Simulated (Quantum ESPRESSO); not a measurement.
# In7GaP8 (In on 88 % of the Ga sites, one arrangement): unfolded bands

Aim: the bands of In7GaP8 (In on 88 % of the Ga sites, one arrangement) unfolded onto the small cell's zone, to see what the second element does to them. Spin–orbit coupling is left out of the bands unless a step names it.

Method: DFT, LDA, plane waves, ultrasoft GBRV pseudopotentials, scalar-relativistic, in Quantum ESPRESSO 7.5.

The structure was built from a prototype and need not be the compound's stable phase.

## (1) The structure

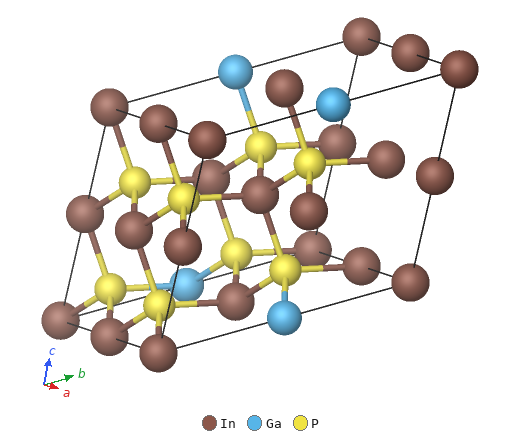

The starting structure, seen slightly off an axis (indium brown, gallium blue, phosphorus yellow). Bonds to atoms that aren't drawn are left out. Some periodic images of atoms are drawn too.

Coordinates:

```cif
data_structure
_symmetry_space_group_name_H-M 'P 1'
_symmetry_Int_Tables_number 1
_cell_length_a 8.2261
_cell_length_b 8.2261
_cell_length_c 8.2261
_cell_angle_alpha 60.000
_cell_angle_beta 60.000
_cell_angle_gamma 60.000
_cell_volume 393.61
loop_
_atom_site_label
_atom_site_type_symbol
_atom_site_fract_x
_atom_site_fract_y
_atom_site_fract_z
_atom_site_occupancy
In1 In 0.00000 0.00000 0.00000 1
In2 In 0.00000 0.00000 0.50000 1
Ga3 Ga 0.00000 0.50000 0.00000 1
In4 In 0.00000 0.50000 0.50000 1
In5 In 0.50000 0.00000 0.00000 1
In6 In 0.50000 0.00000 0.50000 1
In7 In 0.50000 0.50000 0.00000 1
In8 In 0.50000 0.50000 0.50000 1
P9 P 0.12500 0.12500 0.12500 1
P10 P 0.12500 0.12500 0.62500 1
P11 P 0.12500 0.62500 0.12500 1
P12 P 0.12500 0.62500 0.62500 1
P13 P 0.62500 0.12500 0.12500 1
P14 P 0.62500 0.12500 0.62500 1
P15 P 0.62500 0.62500 0.12500 1
P16 P 0.62500 0.62500 0.62500 1
```

## (2) Relaxation

Atoms near a foreign or missing neighbour move off the ideal sites, so they are relaxed first.

File relax.in:

```
&control
  calculation = 'relax'
  prefix = 'pes'
  outdir = './tmp'
  pseudo_dir = './pp'
  tprnfor = .true.
  nstep = 40
  forc_conv_thr = 0.00117
/
&system
  ibrav = 0
  nat = 16
  ntyp = 3
  ecutwfc = 40.0
  ecutrho = 200.0
  occupations = 'smearing'
  nbnd = 93
  smearing = 'fd'
  degauss = 0.00147
/
&electrons
  conv_thr = 9.6e-08
  mixing_beta = 0.5
  electron_maxstep = 120
/
&ions
/
ATOMIC_SPECIES
In 114.8180 in_lda_v1.4.uspp.F.UPF
Ga 69.7230 ga_lda_v1.4.uspp.F.UPF
P 30.9738 p_lda_v1.5.uspp.F.UPF
CELL_PARAMETERS angstrom
 0.000000000 5.816750000 5.816750000
 5.816750000 0.000000000 5.816750000
 5.816750000 5.816750000 0.000000000
ATOMIC_POSITIONS crystal
In 0.000000000 0.000000000 0.000000000
In 0.000000000 0.000000000 0.500000000
Ga 0.000000000 0.500000000 0.000000000
In 0.000000000 0.500000000 0.500000000
In 0.500000000 0.000000000 0.000000000
In 0.500000000 0.000000000 0.500000000
In 0.500000000 0.500000000 0.000000000
In 0.500000000 0.500000000 0.500000000
P 0.125000000 0.125000000 0.125000000
P 0.125000000 0.125000000 0.625000000
P 0.125000000 0.625000000 0.125000000
P 0.125000000 0.625000000 0.625000000
P 0.625000000 0.125000000 0.125000000
P 0.625000000 0.125000000 0.625000000
P 0.625000000 0.625000000 0.125000000
P 0.625000000 0.625000000 0.625000000
K_POINTS automatic
4 4 4 0 0 0
```

Launch:

```sh
$ OMP_NUM_THREADS=1 mpirun -n 8 pw.x -nk 8 -in relax.in > relax.out
```

The program printed:

```text
Program PWSCF v.7.5 starts

     This program is part of the open-source Quantum ESPRESSO suite
     for quantum simulation of materials; please cite
         "P. Giannozzi et al., J. Phys.:Condens. Matter 21 395502 (2009);
         "P. Giannozzi et al., J. Phys.:Condens. Matter 29 465901 (2017);
         "P. Giannozzi et al., J. Chem. Phys. 152 154105 (2020);
          URL
     in publications or presentations arising from this work. More details at

     Parallel version (MPI & OpenMP), running on       8 processor cores
     Number of MPI processes:                 8
     Threads/MPI process:                     1

     MPI processes distributed on     1 nodes
     89332 MiB available memory on the printing compute node when the environment starts

     Current dimensions of program PWSCF are:
     Max number of different atomic species (ntypx) = 10
     Max number of k-points (npk) =  40000
     Max angular momentum in pseudopotentials (lmaxx) =  4
     Message from routine setup:
     using ibrav=0 with symmetry is DISCOURAGED, use correct ibrav instead

     K-points division:     npool     =       8
     Subspace diagonalization in iterative solution of the eigenvalue problem:
     a serial algorithm will be used

     G-vector sticks info
     --------------------
     sticks:   dense  smooth     PW     G-vecs:    dense   smooth      PW
     Sum        3319    2677    745               126837    90777   13323

     Using Slab Decomposition

     bravais-lattice index     =            0
     lattice parameter (alat)  =      15.5451  a.u.
     unit-cell volume          =    2656.2429 (a.u.)^3
     number of atoms/cell      =           16
     number of atomic types    =            3
     number of electrons       =       150.00
     number of Kohn-Sham states=           93
     kinetic-energy cutoff     =      40.0000  Ry
     charge density cutoff     =     200.0000  Ry
     scf convergence threshold =      9.6E-08
     mixing beta               =       0.5000
     number of iterations used =            8  plain     mixing
     energy convergence thresh.=      1.0E-04
     force convergence thresh. =      1.2E-03
     Exchange-correlation=  SLA  PZ   NOGX NOGC
                           (   1   1   0   0   0   0   0)
     nstep                     =           40

     celldm(1)=  15.545127  celldm(2)=   0.000000  celldm(3)=   0.000000
     celldm(4)=   0.000000  celldm(5)=   0.000000  celldm(6)=   0.000000

     crystal axes: (cart. coord. in units of alat)
               a(1) = (   0.000000   0.707107   0.707107 )
               a(2) = (   0.707107   0.000000   0.707107 )
               a(3) = (   0.707107   0.707107   0.000000 )

     reciprocal axes: (cart. coord. in units 2 pi/alat)
               b(1) = ( -0.707107  0.707107  0.707107 )
               b(2) = (  0.707107 -0.707107  0.707107 )
               b(3) = (  0.707107  0.707107 -0.707107 )

     PseudoPot. # 1 for In read from file:
     ./pp/in_lda_v1.4.uspp.F.UPF
     Pseudo is Ultrasoft + core correction, Zval = 13.0
     Generated by new atomic code, or converted to UPF format
     Using radial grid of  889 points,  6 beta functions with:
                l(1) =   0
                l(2) =   0
                l(3) =   1
                l(4) =   1
                l(5) =   2
                l(6) =   2
     Q(r) pseudized with  6 coefficients,  rinner =    1.400   1.400   1.400
                                                       1.400   1.400

     PseudoPot. # 2 for Ga read from file:
     ./pp/ga_lda_v1.4.uspp.F.UPF
     Pseudo is Ultrasoft + core correction, Zval = 19.0
     Generated by new atomic code, or converted to UPF format
     Using radial grid of  871 points,  6 beta functions with:
                l(1) =   0
                l(2) =   0
                l(3) =   1
                l(4) =   1
                l(5) =   2
                l(6) =   2
     Q(r) pseudized with  8 coefficients,  rinner =    1.250   1.250   1.250
                                                       1.250   1.250

     PseudoPot. # 3 for P  read from file:
     ./pp/p_lda_v1.5.uspp.F.UPF
     Pseudo is Ultrasoft + core correction, Zval =  5.0
     Generated by new atomic code, or converted to UPF format
     Using radial grid of  903 points,  6 beta functions with:
                l(1) =   0
                l(2) =   0
                l(3) =   1
                l(4) =   1
                l(5) =   2
                l(6) =   2
     Q(r) pseudized with  8 coefficients,  rinner =    1.300   1.300   1.300
                                                       1.300   1.300

     atomic species   valence    mass     pseudopotential
     In               13.00   114.81800     In( 1.00)
     Ga               19.00    69.72300     Ga( 1.00)
     P                 5.00    30.97380     P ( 1.00)

     24 Sym. Ops. (no inversion) found (20 have fractional translation)

   Cartesian axes

     site n.     atom                  positions (alat units)
         1        In     tau(   1) = (   0.0000000   0.0000000   0.0000000  )
         2        In     tau(   2) = (   0.3535534   0.3535534   0.0000000  )
         3        Ga     tau(   3) = (   0.3535534   0.0000000   0.3535534  )
         4        In     tau(   4) = (   0.7071068   0.3535534   0.3535534  )
         5        In     tau(   5) = (   0.0000000   0.3535534   0.3535534  )
         6        In     tau(   6) = (   0.3535534   0.7071068   0.3535534  )
         7        In     tau(   7) = (   0.3535534   0.3535534   0.7071068  )
         8        In     tau(   8) = (   0.7071068   0.7071068   0.7071068  )
         9        P      tau(   9) = (   0.1767767   0.1767767   0.1767767  )
        10        P      tau(  10) = (   0.5303301   0.5303301   0.1767767  )
        11        P      tau(  11) = (   0.5303301   0.1767767   0.5303301  )
        12        P      tau(  12) = (   0.8838835   0.5303301   0.5303301  )
        13        P      tau(  13) = (   0.1767767   0.5303301   0.5303301  )
        14        P      tau(  14) = (   0.5303301   0.8838835   0.5303301  )
        15        P      tau(  15) = (   0.5303301   0.5303301   0.8838835  )
        16        P      tau(  16) = (   0.8838835   0.8838835   0.8838835  )

     number of k points=     8  Fermi-Dirac smearing, width (Ry)=  0.0015
                       cart. coord. in units 2pi/alat
        k(    1) = (   0.0000000   0.0000000   0.0000000), wk =   0.0312500
        k(    2) = (   0.1767767   0.1767767  -0.1767767), wk =   0.2500000
        k(    3) = (  -0.3535534  -0.3535534   0.3535534), wk =   0.1250000
[...]
estimated scf accuracy    <          3.0E-10 Ry
     smearing contrib. (-TS)   =      -0.00000003 Ry
     internal energy E=F+TS    =   -1471.50008088 Ry

     The total energy is F=E-TS. E is the sum of the following terms:
     one-electron contribution =    -819.95507653 Ry
     hartree contribution      =     502.16039948 Ry
     xc contribution           =    -355.62188084 Ry
     ewald contribution        =    -798.08352300 Ry

     convergence has been achieved in   6 iterations

     Forces acting on atoms (cartesian axes, Ry/au):

[...]
Total force =     0.003653     Total SCF correction =     0.000088
     Energy error            =      1.2E-05 Ry
     Gradient error          =      1.5E-03 Ry/Bohr

     number of scf cycles    =   6
     number of bfgs steps    =   5

     energy             old  =   -1471.5000687038 Ry
     energy             new  =   -1471.5000809100 Ry

     CASE: energy            _new < energy            _old

     new trust radius        =       0.0037903160 bohr
     new conv_thr            =       0.0000000010 Ry

ATOMIC_POSITIONS (crystal)
[...]
XML data file
     NEW-OLD atomic charge density approx. for the potential

     total cpu time spent up to now is      148.9 secs

     per-process dynamical memory:   154.1 Mb

     Self-consistent Calculation

     iteration #  1     ecut=    40.00 Ry     beta= 0.50
     Davidson diagonalization with overlap
     ethr =  1.00E-06,  avg # of iterations =  4.0

     Threshold (ethr) on eigenvalues was too large:
     Diagonalizing with lowered threshold

     Davidson diagonalization with overlap
     ethr =  2.83E-08,  avg # of iterations =  3.2

     total cpu time spent up to now is      154.9 secs

     total energy              =   -1471.50007452 Ry
     estimated scf accuracy    <       0.00005093 Ry

     iteration #  2     ecut=    40.00 Ry     beta= 0.50
     Davidson diagonalization with overlap
     ethr =  3.40E-08,  avg # of iterations =  2.6

     total cpu time spent up to now is      157.5 secs

     total energy              =   -1471.50008943 Ry
     estimated scf accuracy    <       0.00003604 Ry

     iteration #  3     ecut=    40.00 Ry     beta= 0.50
     Davidson diagonalization with overlap
     ethr =  2.40E-08,  avg # of iterations =  2.0

     total cpu time spent up to now is      159.9 secs

     total energy              =   -1471.50009555 Ry
     estimated scf accuracy    <       0.00000024 Ry

     iteration #  4     ecut=    40.00 Ry     beta= 0.50
     Davidson diagonalization with overlap
     ethr =  1.59E-10,  avg # of iterations =  5.8

     total cpu time spent up to now is      163.4 secs

     total energy              =   -1471.50009571 Ry
     estimated scf accuracy    <       0.00000011 Ry

     iteration #  5     ecut=    40.00 Ry     beta= 0.50
     Davidson diagonalization with overlap
     ethr =  7.24E-11,  avg # of iterations =  2.0

     total cpu time spent up to now is      165.8 secs

     total energy              =   -1471.50009572 Ry
     estimated scf accuracy    <          9.5E-09 Ry

     iteration #  6     ecut=    40.00 Ry     beta= 0.50
     Davidson diagonalization with overlap
     ethr =  6.33E-12,  avg # of iterations =  5.6

     total cpu time spent up to now is      168.9 secs

     End of self-consistent calculation

          k = 0.0000 0.0000 0.0000 ( 11311 PWs)   bands (ev):

[...]
10.7035  11.3752  11.4447  11.4447  11.4447

          k = 0.1768 0.1768-0.1768 ( 11369 PWs)   bands (ev):

[...]
10.9883  11.0725  11.1027  11.1027  11.5453

          k =-0.3536-0.3536 0.3536 ( 11348 PWs)   bands (ev):

[...]
11.1935  11.3834  11.3834  11.5373  11.5373

          k = 0.3536 0.0000 0.0000 ( 11346 PWs)   bands (ev):

[...]
11.2703  11.2703  11.3105  11.4796  11.4796

          k =-0.1768-0.5303 0.5303 ( 11332 PWs)   bands (ev):

[...]
11.1114  11.4447  11.5832  11.6009  11.8504

          k = 0.0000-0.3536 0.3536 ( 11362 PWs)   bands (ev):

[...]
10.9364  11.0241  11.0992  11.1586  11.7975

          k =-0.7071 0.0000 0.0000 ( 11358 PWs)   bands (ev):

[...]
11.6632  11.7810  11.8491  11.9353  12.0570

          k =-0.7071 0.3536 0.0000 ( 11352 PWs)   bands (ev):

[...]
-7.2974  -7.2834  -7.2822  -7.2807  -7.2655  -7.2353  -7.2269  -7.2223
    -7.2203  -7.2200  -7.2198  -7.2096  -7.2044  -7.2012  -7.2001  -7.1895
    -7.1889  -7.1730  -7.1719  -3.8975  -3.7232  -3.7159  -3.6911  -2.6363
    -2.6317  -2.6016  -2.5384   0.8892   1.2430   1.2713   1.3002   2.6148
     2.6878   2.8333   2.8676   3.4011   3.4012   3.4378   3.4750   4.5454
     4.5682   4.7473   4.7529   4.7867   4.8086   4.8127   4.8451   5.6135
     5.6843   5.7148   5.7522   9.5659   9.7604   9.7766   9.8692  10.0656
    10.1106  10.1804  10.1955  10.1965  10.2360  10.2612  10.3223  11.3460
    11.4570  11.5726  11.5906  11.7371  11.8070

     the Fermi energy is     7.0217 ev

!    total energy              =   -1471.50009573 Ry
     estimated scf accuracy    <          8.9E-10 Ry
     smearing contrib. (-TS)   =      -0.00000003 Ry
     internal energy E=F+TS    =   -1471.50009570 Ry

     The total energy is F=E-TS. E is the sum of the following terms:
     one-electron contribution =    -819.88936553 Ry
     hartree contribution      =     502.12604021 Ry
     xc contribution           =    -355.62150541 Ry
     ewald contribution        =    -798.11526497 Ry

     convergence has been achieved in   6 iterations

     Forces acting on atoms (cartesian axes, Ry/au):

[...]
atom    9 type  3   force =     0.00019888   -0.00019888    0.00019888
     atom   10 type  3   force =     0.00009596   -0.00009596   -0.00009596
     atom   11 type  3   force =    -0.00019888   -0.00019888   -0.00019888
     atom   12 type  3   force =     0.00019888    0.00019888   -0.00019888
     atom   13 type  3   force =    -0.00009596   -0.00009596    0.00009596
     atom   14 type  3   force =     0.00009596    0.00009596    0.00009596
     atom   15 type  3   force =    -0.00019888    0.00019888    0.00019888
     atom   16 type  3   force =    -0.00009596    0.00009596   -0.00009596

     Total force =     0.001521     Total SCF correction =     0.000183
     SCF correction compared to forces is large: reduce conv_thr to get better values
     Energy error            =      1.5E-05 Ry
     Gradient error          =      5.4E-04 Ry/Bohr

     bfgs converged in   7 scf cycles and   6 bfgs steps
     (criteria: energy <  1.0E-04 Ry, force <  1.2E-03 Ry/Bohr)

     End of BFGS Geometry Optimization

     Final energy             =   -1471.5000957275 Ry

     File ./tmp/pes.bfgs deleted, as requested
Begin final coordinates

ATOMIC_POSITIONS (crystal)
[...]
P                0.1198297820        0.1405106541        0.1198297820
P                0.1252043065        0.1249318978        0.6249318978
P                0.1198297820        0.6198297820        0.1198297820
P                0.1198297820        0.6198297820        0.6405106541
P                0.6249318978        0.1249318978        0.1252043065
P                0.6249318978        0.1249318978        0.6249318978
P                0.6405106541        0.6198297820        0.1198297820
P                0.6249318978        0.6252043065        0.6249318978
End final coordinates

     XML data file, charge density, pseudopotentials, collected wavefunctions

     Called by init_run:

     Called by electrons:

     Called by c_bands:

     Called by *egterg:

     Called by h_psi:
                                        0.00s GPU  (     275 calls)

     General routines

     Parallel routines

=------------------------------------------------------------------------------=
   JOB DONE.
=------------------------------------------------------------------------------=
```

It took 2.8 min on 8 MPI ranks of Arm Neoverse V2, shared host.

The steps of the relaxation:

```csv
step,energy less that of the first step (eV),largest force (eV/Å)
1,0.0000,1.0064
2,-0.0763,0.8250
3,-0.1420,0.6161
4,-0.2038,0.2820
5,-0.2197,0.0509
6,-0.2199,0.0383
7,-0.2201,0.0138
```

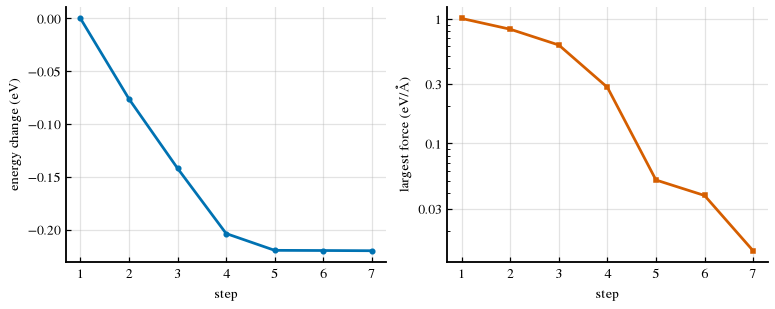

Energy and largest force along the relaxation.

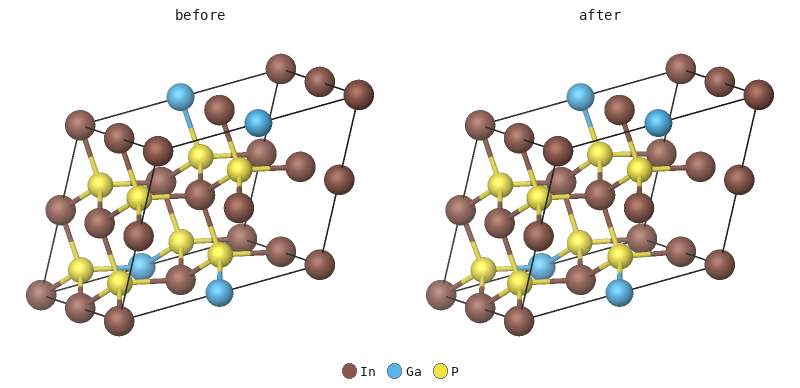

Before and after, at one scale. Bonds to atoms that aren't drawn are left out.

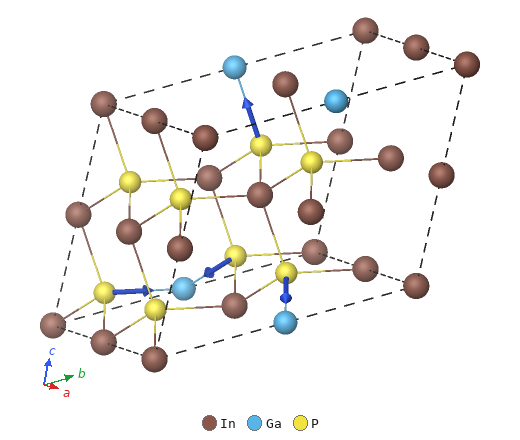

Displacements in the relaxation, exaggerated; the longest in the cell stands for 0.10 Å. Bonds to atoms that aren't drawn are left out. Some periodic images of atoms are drawn too.

The atoms that moved most (Å):

```csv
atom,dx,dy,dz,length
P11,-0.060,-0.060,-0.060,0.104
P9,0.060,-0.060,0.060,0.104
P15,-0.060,0.060,0.060,0.104
P12,0.060,0.060,-0.060,0.104
```

This step gave:

```yaml
free_energy: -20020.7787 eV
fermi_energy: 7.022 eV
gap_on_the_k_mesh: 0.4414 eV
```

The relaxation ends 14 meV an atom lower, with a largest force of 0.014 eV/Å.

[end of part 1 of 5]

[Logs are printed without paths, hosts, clocks, repeated set-up lines and the standing remarks that a program may print on its own settings, such as how far it seeks lower states.]

[Hosts, paths, dates, database ids (printed as entryN), source tags and the programs' standing remarks are cut or masked in the printed files.]

[Maps of the electrostatic potential energy from the unnamed code leave out the sawtooth potential of an applied field or a dipole correction, so their vacuum need not be flat; work functions include it.]
